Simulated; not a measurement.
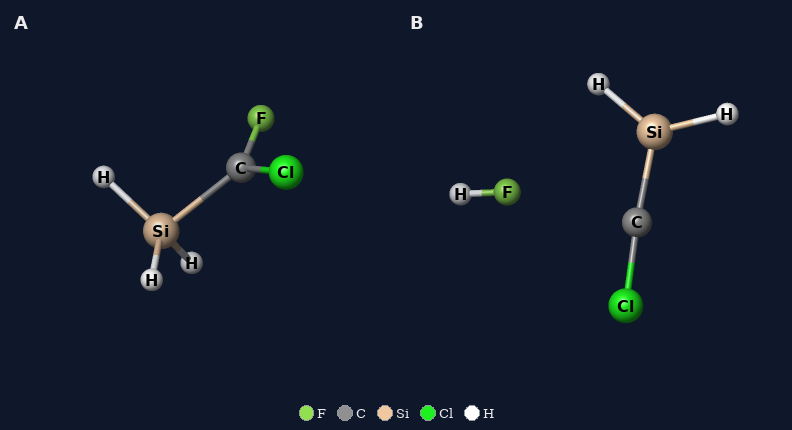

2 stationary structures of one formula. The species has charge +1 and is a spin singlet. Geometries: PBE0-D4/def2-TZVP. Electronic energies: RHF-CCSD(T) (frozen core)/def2-TZVPP, without zero-point energy. No frequency run is at hand to confirm each as a minimum. Each is one conformer, not always the lowest.

### Which is lowest in energy, and by how much?

A is lowest; B lies 37.6 kcal/mol above it (Cs).

Run times: of two timed runs behind this (CCSD(T)/def2-TZVPP), the shorter needed 64 s of wall time and the longer 70 s, on 2 threads of Arm Neoverse V1. Shared hosts; development build.
